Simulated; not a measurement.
# Structural relaxation of a frame of liquid Al2O3 from 2363 K (110 atoms), part 3 of 3

Aim: bring a frame of liquid Al2O3 from 2363 K (110 atoms) to a nearby minimum of the energy and see what moves.

Kohn-Sham DFT, revPBE, PAW (set soft_2), plane waves.

The cell: 44 Al and 66 O. The network of bonds at the start is that of the classical potential that made the cell. Only the Γ point is sampled, in a cell whose shortest periodic width is 11 Å.

So far, density (g/cm³): step 4 (local order after relaxation) 2.93.

### 5. Single point at the relaxed geometry

One more single point at the end of the walk gives the fuller output and checks the residual forces.

The input, input.yaml:

```yaml
crystal:
  lattice:
    - [10.8291, 0.0, 0.0]
    - [0.0, 10.8291, 0.0]
    - [0.0, 0.0, 10.8291]
  atoms:
    - { symbol: Al, position: [0.36872, 0.16977, 0.2737] }
    - { symbol: Al, position: [0.5839, 0.77505, 0.16653] }
    - { symbol: Al, position: [0.50912, 0.10311, 0.78357] }
    - { symbol: Al, position: [0.94535, 0.60965, 0.72111] }
    - { symbol: Al, position: [0.49834, 0.42134, 0.65958] }
    - { symbol: Al, position: [0.87407, 0.37264, 0.30198] }
    - { symbol: Al, position: [0.57201, 0.9825, 0.49762] }
    - { symbol: Al, position: [0.29654, 0.57365, 0.00908] }
    - { symbol: Al, position: [0.66177, 0.17081, 0.27446] }
    - { symbol: Al, position: [0.37904, 0.75342, 0.54312] }
    - { symbol: Al, position: [0.96358, 0.03206, 0.56096] }
    - { symbol: Al, position: [0.40199, 0.78965, 0.78913] }
    - { symbol: Al, position: [0.39797, 0.19445, 0.56467] }
    - { symbol: Al, position: [0.25603, 0.0313, 0.86264] }
    - { symbol: Al, position: [0.35044, 0.87864, 0.31922] }
    - { symbol: Al, position: [0.58573, 0.3794, 0.4087] }
    - { symbol: Al, position: [0.45221, 0.39129, 0.17564] }
    - { symbol: Al, position: [0.58603, 0.61791, 0.90321] }
    - { symbol: Al, position: [0.78069, 0.54921, 0.52188] }
    - { symbol: Al, position: [0.20716, 0.26289, 0.03456] }
    - { symbol: Al, position: [0.30049, 0.46885, 0.51488] }
    - { symbol: Al, position: [0.80442, 0.12164, 0.81964] }
    - { symbol: Al, position: [0.03013, 0.70913, 0.96155] }
    - { symbol: Al, position: [0.00016, 0.37137, 0.61675] }
    - { symbol: Al, position: [0.97059, 0.18693, 0.07592] }
    - { symbol: Al, position: [0.66378, 0.75705, 0.6649] }
    - { symbol: Al, position: [0.73652, 0.42719, 0.80688] }
    - { symbol: Al, position: [0.7651, 0.83825, 0.40297] }
    - { symbol: Al, position: [0.0804, 0.42708, 0.89606] }
    - { symbol: Al, position: [0.66829, 0.90025, 0.92244] }
    - { symbol: Al, position: [0.03197, 0.60749, 0.19244] }
    - { symbol: Al, position: [0.13714, 0.95861, 0.11279] }
    - { symbol: Al, position: [0.62165, 0.23367, 0.00255] }
    - { symbol: Al, position: [0.97145, 0.94907, 0.86529] }
    - { symbol: Al, position: [0.95362, 0.06617, 0.31248] }
    - { symbol: Al, position: [0.69362, 0.50202, 0.08779] }
    - { symbol: Al, position: [0.06852, 0.52227, 0.42044] }
    - { symbol: Al, position: [0.4368, 0.00662, 0.05757] }
    - { symbol: Al, position: [0.86304, 0.84668, 0.12342] }
    - { symbol: Al, position: [0.12211, 0.83577, 0.69023] }
    - { symbol: Al, position: [0.26775, 0.3103, 0.76051] }
    - { symbol: Al, position: [0.15146, 0.2005, 0.50338] }
    - { symbol: Al, position: [0.38868, 0.59521, 0.31465] }
    - { symbol: Al, position: [0.1131, 0.82178, 0.39454] }
    - { symbol: O, position: [0.41496, 0.59927, 0.49146] }
    - { symbol: O, position: [0.3302, 0.45091, 0.67875] }
    - { symbol: O, position: [0.76262, 0.67765, 0.42501] }
    - { symbol: O, position: [0.92686, 0.69606, 0.09801] }
    - { symbol: O, position: [0.0385, 0.68591, 0.34025] }
    - { symbol: O, position: [0.5713, 0.38248, 0.05707] }
    - { symbol: O, position: [0.66091, 0.03237, 0.82293] }
    - { symbol: O, position: [0.2526, 0.1936, 0.88868] }
    - { symbol: O, position: [0.68559, 0.87551, 0.55219] }
    - { symbol: O, position: [0.78994, 0.64983, 0.66512] }
    - { symbol: O, position: [0.60591, 0.64314, 0.07338] }
    - { symbol: O, position: [0.44031, 0.89614, 0.46131] }
    - { symbol: O, position: [0.06039, 0.87234, 0.99082] }
    - { symbol: O, position: [0.00367, 0.5671, 0.87524] }
    - { symbol: O, position: [0.92113, 0.2118, 0.23751] }
    - { symbol: O, position: [0.04412, 0.32495, 0.01828] }
    - { symbol: O, position: [0.04323, 0.57203, 0.59295] }
    - { symbol: O, position: [0.40263, 0.96428, 0.80479] }
    - { symbol: O, position: [0.05883, 0.8815, 0.54754] }
    - { symbol: O, position: [0.51172, 0.25255, 0.27968] }
    - { symbol: O, position: [0.51985, 0.48493, 0.3005] }
    - { symbol: O, position: [0.72104, 0.26539, 0.86029] }
    - { symbol: O, position: [0.96256, 0.96208, 0.18664] }
    - { symbol: O, position: [0.45711, 0.26313, 0.73973] }
    - { symbol: O, position: [0.4944, 0.13351, 0.96315] }
    - { symbol: O, position: [0.40599, 0.66689, 0.90757] }
    - { symbol: O, position: [0.92105, 0.10739, 0.93649] }
    - { symbol: O, position: [0.24529, 0.42811, 0.9403] }
    - { symbol: O, position: [0.88903, 0.01568, 0.71967] }
    - { symbol: O, position: [0.12669, 0.9744, 0.78299] }
    - { symbol: O, position: [0.02428, 0.46075, 0.2649] }
    - { symbol: O, position: [0.14221, 0.37081, 0.50275] }
    - { symbol: O, position: [0.32164, 0.27711, 0.15412] }
    - { symbol: O, position: [0.70138, 0.15568, 0.1173] }
    [... 26 atom lines left out ...]
    - { symbol: O, position: [0.26202, 0.77483, 0.42929] }
    - { symbol: O, position: [0.8223, 0.88734, 0.96709] }
    - { symbol: O, position: [0.64318, 0.45414, 0.54961] }
    - { symbol: O, position: [0.63848, 0.76512, 0.83532] }
    - { symbol: O, position: [0.51969, 0.09001, 0.60806] }
    - { symbol: O, position: [0.40432, 0.01806, 0.22065] }
kpoints:
  mp_grid: { grid: [1, 1, 1] }
hamiltonian:
  xc: revpbe
scf:
  occupations: { method: fermi_dirac, width: 0.204 }
output:
  forces: true
  stress: true
  populations: intrinsic
  dos:
    method: { smearing: { sigma: 0.15 } }
    de: 0.1
    projected: { site_lists: { Al: [Al], O: [O] } }
  eigenvalues: true
  write_density: true
  write_potential: true
  volumetric_format: npy
```

The run is started by

```sh
> dft run input.yaml --threads 4 --pin off --max-ram 8192MiB --backend cpu --events-out ev --progress --plain --runs-dir out
```

Numbers of over 12 decimals in the logs are rounded to 6 here.

Log:

```text
[...]
Crystal: 110 atoms, lattice volume = 1269.922 Å³
Basis set: ecut = 420 eV, 24837 PW (Γ), exchange–correlation on 150×150×150 points (8 copies of the dense FFT grid, shifted against one another)
Bands: 389, of which v1, the nominal top of the filled ones, is band 264 counted from 1 (263 counted from 0)
Symmetry: 1 space group operations
[...]
k-points: 1
[...]
SCF iter   1: F=—  HF=-61419.975114 eV  |F-HF|=—  |Δ(HF+E_count)|=         —  Δρ=4.19e-3  dr2=2.86e-1  ethr=1.77e-3  ⟨swp⟩=5.0  Hψ=1656  notcnv=0  defer=51
[...]
SCF iter  10: F=-61419.946813 eV  HF=-61419.946813 eV  |F-HF|=7.28e-9  |Δ(HF+E_count)|=   9.84e-8  Δρ=1.96e-6  dr2=3.83e-8  ethr=1.89e-11  ⟨swp⟩=20.0  Hψ=3248  notcnv=0
SCF 1 converged in 10 iterations: F = -61419.946813 eV  dr2 = 3.83e-8
[...]
SCF converged after 10 iterations
Free energy (F): -61419.946813 eV
[...]
Internal energy: -61419.937573 eV  (E = F + TS)
E sigma→0 (E₀):  -61419.942193 eV
Entropy (-TS):   -0.009240 eV (-0.084 meV/atom)
Fermi energy:    6.773534 eV
[...]
--- Forces (eV/Å), atoms counted from 1 ---
  atom   1  Al     0.00911995    -0.00288735    -0.00952010
  atom   2  Al     0.00400503    -0.00046987    -0.00202847
  atom   3  Al     0.00035808     0.00181801    -0.00537785
  atom   4  Al    -0.00193683     0.00048019     0.00797133
  atom   5  Al    -0.00678954     0.00142142     0.00225854
  atom   6  Al    -0.00050932     0.00137138    -0.01222040
  atom   7  Al    -0.00272703     0.01625508     0.00478237
  atom   8  Al     0.00099919     0.00496159    -0.00294117
  atom   9  Al    -0.00882941    -0.00277191     0.00217016
  atom  10  Al    -0.00032373     0.00499519     0.00379271
  atom  11  Al    -0.00159894     0.00289371    -0.00340040
  atom  12  Al    -0.00573426     0.00029974     0.00376728
  atom  13  Al     0.00440366    -0.00882199     0.00496602
  atom  14  Al    -0.00004138     0.00080920     0.00136947
[...]
atom 109  O     -0.00115561    -0.00333367     0.00116239
  atom 110  O     -0.00015670    -0.00192654     0.00552950
  max |Σ_I F_I| component: 1.01e-4 eV/Å
--- Stress (GPa, compression-positive) ---
        1.144286      -0.580323       3.325424
       -0.580323      -2.087493       1.339828
        3.325434       1.339806      -0.559674
  P = ⅓ Tr σ = -0.5010 GPa (-5.010 kbar)
--- Band table (eV) ---
[...]
--- intrinsic populations: 110 sites ---
  site symbol       q [e]
     0     Al      1.6212
     1     Al      1.5896
     2     Al      1.6845
[...]
109      O      6.8920
  spilling = 0.000000 (of n_electrons = 528.000000)
```

Wall time 7.3 s (4 threads of AMD EPYC 9R45, shared host); peak memory 1.7 GiB.

Numbers from this run:

| Item | Value |
| --- | --- |
| free energy | -61419.9468 eV |
| free energy per atom | -558.3632 eV/atom |
| SCF cycles | 10 |
| pressure | -0.501 GPa |
| r.m.s. force component | 0.00386 eV/Å |
| longest force | 0.01716 eV/Å |
| Fermi energy | 6.774 eV |
| gap (highest filled to lowest empty level) | 2.82 eV |

Intrinsic-atomic-orbital charges by element and coordination:

| element | coordination | atoms | mean charge (e) | spread | least | most |
| --- | --- | --- | --- | --- | --- | --- |
| Al | all | 44 | 1.35 | 0.0296 | 1.28 | 1.42 |
| Al | 4 | 23 | 1.37 | 0.0238 | 1.33 | 1.42 |
| Al | 5 | 17 | 1.34 | 0.0141 | 1.32 | 1.37 |
| Al | 6 | 4 | 1.30 | 0.0133 | 1.28 | 1.32 |
| O | all | 66 | -0.899 | 0.0187 | -0.948 | -0.854 |
| O | 2 | 4 | -0.936 | 0.007 | -0.948 | -0.930 |
| O | 3 | 55 | -0.900 | 0.0138 | -0.933 | -0.869 |
| O | 4 | 7 | -0.871 | 0.0139 | -0.897 | -0.854 |

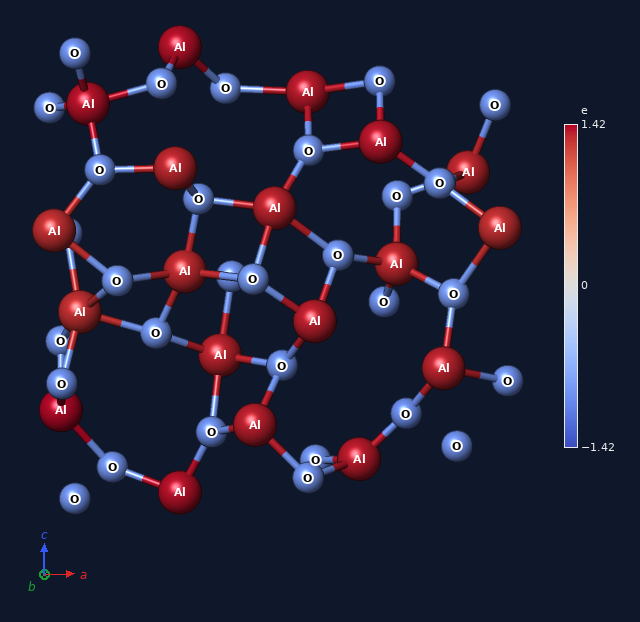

Atoms coloured by intrinsic-atomic-orbital charge. Drawn is a slice 4 Å thick, seen along the normal of the ac plane. Bonds to atoms that aren't drawn are left out.

Density of states as counts of states in windows of 1 eV (from the Fermi level), total and the larger projections:

```csv
from (eV),to (eV),total,O p,Al p,Al s,O s
-18,-17,7.3,0.0,0.9,0.2,6.1
-17,-9,0.0,0.0,0.0,0.0,0.0
-9,-8,25.3,18.8,1.6,4.3,0.4
-8,-7,43.5,32.9,4.0,5.2,1.1
-7,-6,57.6,45.6,7.8,2.5,1.2
-6,-5,65.7,55.4,7.3,1.4,1.1
-5,-4,75.6,68.2,5.0,0.7,0.8
-4,-3,77.9,73.5,2.5,0.4,0.6
-3,-2,42.7,40.8,1.0,0.1,0.2
-2,-1,7.7,7.4,0.2,0.0,0.0
-1,1,0.0,0.0,0.0,0.0,0.0
1,2,2.0,0.0,0.1,1.2,0.6
2,3,3.0,0.5,1.2,0.7,0.5
3,4,11.9,1.9,4.3,2.9,2.2
4,5,24.0,3.6,11.3,4.2,3.3
```

Between -22 and -18 eV lie 125 more states.

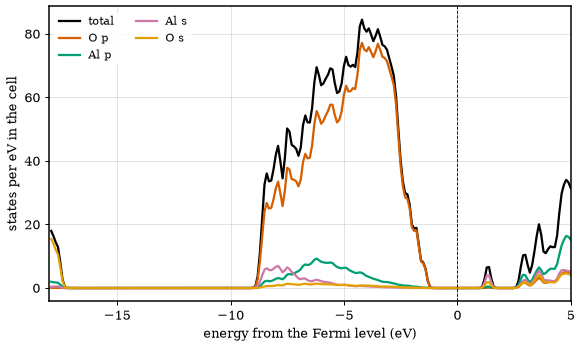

Total and projected density of states, with the broadening of the input.

The levels nearest the highest filled one (over half full), pooled over k-points and spins:

```
level less the highest filled one (eV)  occupation
                                -0.663           2
                                -0.587           2
                                -0.415           2
                                -0.351           2
                                -0.254           2
                                     0        2.00
                                  2.82       0.003
                                  4.34           0
                                  4.50           0
                                  4.84           0
                                  5.01           0
                                  5.09           0
```

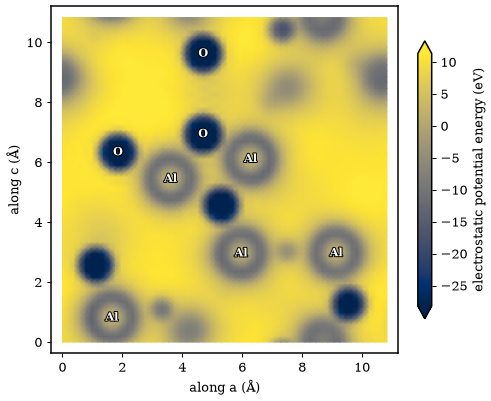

Electrostatic potential energy in the ac plane at fractional y = 0.187, with atoms of Al and O within 0.2 Å of it. With pseudopotentials it is smooth inside the atoms' cores, unlike the true potential. The map starts off the cell's origin, so that atoms lie inside it.

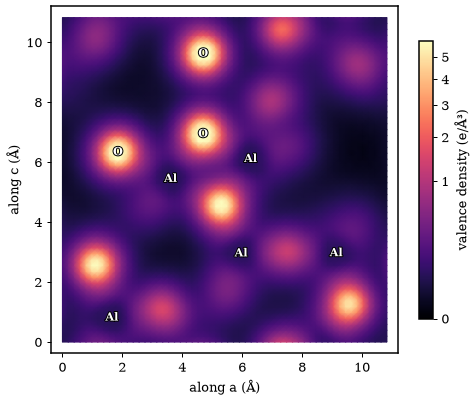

Valence density in the ac plane at fractional y = 0.187, with atoms of Al and O within 0.2 Å of it. It is the smooth field of the valence electrons, not physical close to the nuclei. The map starts off the cell's origin, so that atoms lie inside it. The colour scale is stretched toward low values.

Mean intrinsic-atomic-orbital charges: Al +1.35, O -0.90 e. The largest share in the top eV of filled states is O p (97 % of the projected weight), and in the lowest eV of empty states Al s (63 % of the projected weight).

The surroundings of O54, picked at random, nearest first, numbered as they follow in the input and with coordinates relative to it.

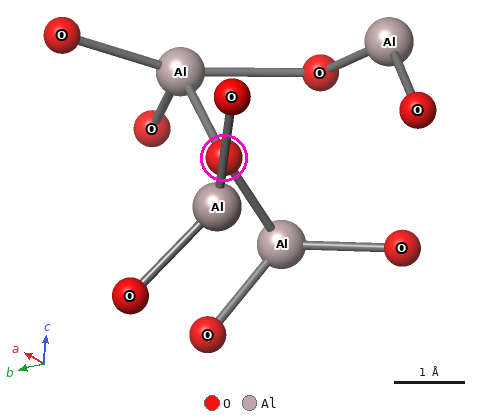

The atoms of the table, within 3.1 Å (arrows a, b, c point along x, y, z); some may hide others; the central atom is ringed.

```
atom      x      y      z  distance (Å)  bonds  intrinsic-atomic-orbital charge (e)
 O54   0.00   0.00   0.00          0.00      3                                -0.89
Al26  -1.37   1.16   0.00          1.79      4                                 1.42
 Al4   1.68  -0.44   0.61          1.84      5                                 1.32
Al19  -0.10  -1.09  -1.55          1.90      4                                 1.33
 O99   0.86  -2.35   0.51          2.55      3                                -0.89
 O47  -0.30   0.30  -2.60          2.63      2                                -0.93
O108  -1.64   1.25   1.84          2.77      3                                -0.90
Al27  -0.58  -2.41   1.54          2.92      4                                 1.36
O107  -1.59  -2.12  -1.25          2.93      3                                -0.89
 O98   2.27   1.31   1.31          2.93      4                                -0.86
 O53  -1.13   2.44  -1.22          2.96      3                                -0.91
 O61   2.74  -0.84  -0.78          2.97      3                                -0.90
 O87  -2.27  -1.67   1.27          3.09      3                                -0.89
```

The column of bonds counts only the pairs O-Al within 2.43 Å; other neighbours, such as metal atoms beside each other in a compound, aren't counted, and periodic images can show an atom twice.

### 6. Changed: accuracy = "low" and scf.algorithm = "direct_min"

Changed here: accuracy = "low" and scf.algorithm = "direct_min".

The input, input.yaml:

```yaml
crystal:
  lattice:
    - [10.8291, 0.0, 0.0]
    - [0.0, 10.8291, 0.0]
    - [0.0, 0.0, 10.8291]
  atoms:
    [... the 110 atom lines of step 2 ...]
kpoints:
  mp_grid: { grid: [1, 1, 1] }
hamiltonian:
  xc: revpbe
scf:
  occupations: { method: fermi_dirac, width: 0.204 }
  algorithm: direct_min
output:
  forces: true
  stress: true
  populations: true
  dos:
    method: { smearing: { sigma: 0.1 } }
    de: 0.1
    projected: { site_lists: { Al: [Al], O: [O] } }
  eigenvalues: true
accuracy: low
```

Log:

```text
[...]
Crystal: 110 atoms, lattice volume = 1269.922 Å³
Basis set: ecut = 420 eV, 24837 PW (Γ), exchange–correlation on 150×150×150 points (8 copies of the dense FFT grid, shifted against one another)
Bands: 389, of which v1, the nominal top of the filled ones, is band 264 counted from 1 (263 counted from 0)
Symmetry: 1 space group operations
[...]
k-points: 1
[...]
SCF iter   1: F=—  HF=-61375.539217 eV  |F-HF|=—  |Δ(HF+E_count)|=         —  Δρ=4.97e-3  dr2=3.77e-1  ethr=1.77e-3  ⟨swp⟩=20.0  Hψ=2260  notcnv=1
[...]
SCF iter   4: F=—  HF=-61375.527924 eV  |F-HF|=—  |Δ(HF+E_count)|=   7.25e-3  Δρ=1.45e-4  dr2=2.52e-4  ethr=3.31e-8  ⟨swp⟩=5.0  Hψ=1835  notcnv=0
eigensolver tolerance schedule calibrated: the retry pair's looser diagonalisation under-reported the residual by θ = 0.31 (0.13/decade); ethr = c·dr2/N_el runs at the constant in force after the calibration composes with the one it found (an armed cap, an earlier calibration), c = 5.6e-2
SCF iter   5: F=—  HF=-61375.527861 eV  |F-HF|=—  |Δ(HF+E_count)|=   6.29e-5  Δρ=2.71e-5  dr2=6.65e-6  ethr=2.66e-8  ⟨swp⟩=4.0  Hψ=800  notcnv=0
[...]
SCF iter   7: F=-61375.527859 eV  HF=-61375.527859 eV  |F-HF|=1.66e-9  |Δ(HF+E_count)|=   8.53e-9  Δρ=4.78e-7  dr2=2.08e-9  ethr=1.18e-11  ⟨swp⟩=4.0  Hψ=902  notcnv=0
SCF 1 converged in 7 iterations: F = -61375.527859 eV  dr2 = 2.08e-9
  Residual-converged pass: ⟨swp⟩=2.0  Hψ=653  notcnv=0  max |occ|·‖R‖ = 5.4e-6 eV (tolerance 6.7e-6 eV)  dr2=2.16e-9  dr2_onsite=1.50e-10  max |Δocc| = 1.1e-9
[...]
SCF converged after 7 iterations
Stability not checked: this state was not tested for a lower state beside it, because a direct minimisation reached the state, and no test of it is asked (direct_minimisation; see scf.lower_state_search)
Free energy (F): -61375.527859 eV
[...]
Internal energy: -61375.305735 eV  (E = F + TS)
E sigma→0 (E₀):  -61375.416797 eV
Entropy (-TS):   -0.222124 eV (-2.019 meV/atom)
Fermi energy:    6.688326 eV
[...]
--- Forces (eV/Å), atoms counted from 1 ---
  atom   1  Al     0.00251300    -3.52845805     3.16923092
  atom   2  Al    -2.64966629     6.35885522     4.22492882
  atom   3  Al    -2.00628370    -1.31666285     8.22359467
  atom   4  Al     0.53930493     0.63195688     3.12456671
  atom   5  Al    -0.97661635     1.46926642     0.30951794
  atom   6  Al    -2.02212752    -0.77810946     1.42416310
  atom   7  Al    -1.20229211    -0.69663493     0.75148056
  atom   8  Al    -0.92575484     0.04182190    -0.57585480
  atom   9  Al    -1.00233907     1.76514975    -0.09016294
  atom  10  Al    -0.07281269    -3.36433502     1.48695910
  atom  11  Al    -0.49605875     0.16171057     2.01930359
  atom  12  Al    -1.54023997    -1.51014448    -2.34212337
  atom  13  Al    -0.64209823     0.35176976    -2.56967655
  atom  14  Al     0.83092407    -0.26556370    -1.90515474
[...]
atom 109  O      0.99132825     0.51892441    -8.48389791
  atom 110  O     -0.91007427     0.04849928     1.89317774
  max |Σ_I F_I| component: 7.14e-5 eV/Å
--- Stress (GPa, compression-positive) ---
        5.045135      -2.680413       2.148101
       -2.680411       6.924774       2.550039
        2.148098       2.550013       1.726665
  P = ⅓ Tr σ = 4.5655 GPa (45.655 kbar)
--- Band table (eV) ---
[...]
--- Löwdin populations: 110 sites ---
  site symbol       q [e]
     0     Al      1.6238
     1     Al      1.6220
     2     Al      1.5719
[...]
109      O      6.8499
  spilling = 0.008773 (of n_electrons = 528.000000)
```

It took 23 s on 4 threads; peak memory 1.9 GiB; 81 s of CPU time.

Forces differ from those of the single point at the start by 0.012 meV/Å r.m.s., 6.0e-4 % of their size. It took 3.1 times the reference's time, which goes against the count of work (plane waves, k-points, bands and cycles) (shared host, so rough).

### 7. Results

```yaml
energy_change_in_the_relaxation: -403.8 meV/atom
r_m_s_displacement: 0.693 Å
largest_displacement: 2.514 Å
free_energy_per_atom: -558.3632 eV/atom
pressure: -0.501 GPa
r_m_s_force_component: 0.00386 eV/Å
spacing_of_highest_filled_and_lowest_empty_level: 2.82 eV
wall_time_of_the_4_dft_runs: 2.5 min
```

**Reading.** Relaxation lowers the energy by 404 meV/atom and moves atoms by 0.69 Å r.m.s.; the r.m.s. force component goes from 2.1 to 0.0039 eV/Å, the pressure goes from 4.6 to -0.50 GPa, and the gap from 1.28 to 2.82 eV. By the final cutoffs 15 of 190 bonded pairs parted and 26 joined. From the first step to the last the energy fell by 44.419 eV, and the largest move was 2.51 Å (O64). The O-Al bonds go from 1.877 Å (spread 0.179) to 1.865 Å (spread 0.100), and their number from 190 to 201. Counting bonds as in the table, 52 % of Al atoms have 4 and 83 % of O atoms have 3 bonded neighbours. 6 % of the oxygens bridge two formers (Al) and 0 % are non-bridging; 83 % join three; 11 % join four. Between filled and empty levels lie 2.82 eV (at Γ alone); a semilocal functional tends to put such gaps too low. In a disordered cell it changes from sample to sample and from frame to frame.

**Limits.** The starting topology of bonds comes from the classical model; in DFT 15 of its 190 bonded pairs passed out of the cutoffs and 26 came within them. The stress is far from hydrostatic: its diagonal is 1.1, -2.1, -0.6 GPa, compression counted positive.

[Logs are printed without paths, hosts, clocks, repeated set-up lines and the standing remarks that a program may print on its own settings, such as how far it seeks lower states.]

[Hosts, paths, dates, database ids (printed as entryN), source tags and the programs' standing remarks are cut or masked in the printed files.]
